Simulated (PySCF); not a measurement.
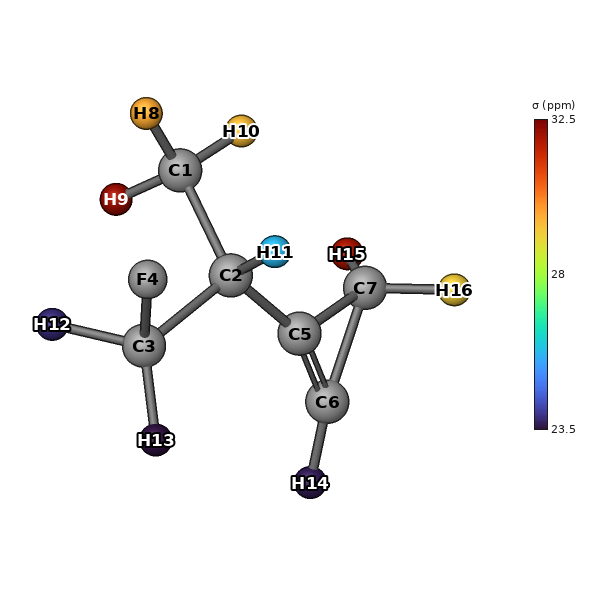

Atoms are coloured by their isotropic NMR shieldings (H only, the others grey). Geometry: a distorted geometry made from a computed GFN2-xTB structure, not a minimum. Properties computed with GIAO PBE0/pcSseg-1 NMR shielding, non-relativistic, gas phase (PySCF 2.14.0).

Which H atom is the most shielded (lowest chemical shift)?

H9 (32.13 ppm).

Which H atom is the least shielded (highest chemical shift)?

H13 (23.54 ppm).

How wide is the range of H shifts?

8.59 ppm.

Give the isotropic NMR shieldings of the H atoms atom by atom.

```
atom  σ (ppm)
  H8    29.69
  H9    32.13
 H10    29.46
 H11    25.74
 H12    23.84
 H13    23.54
 H14    23.66
 H15    31.92
 H16    29.22
```

Timing: the PBE0/pcSseg-1 NMR shielding run behind this (16 atoms in its input) needed 54 s on one thread (processor not recorded).
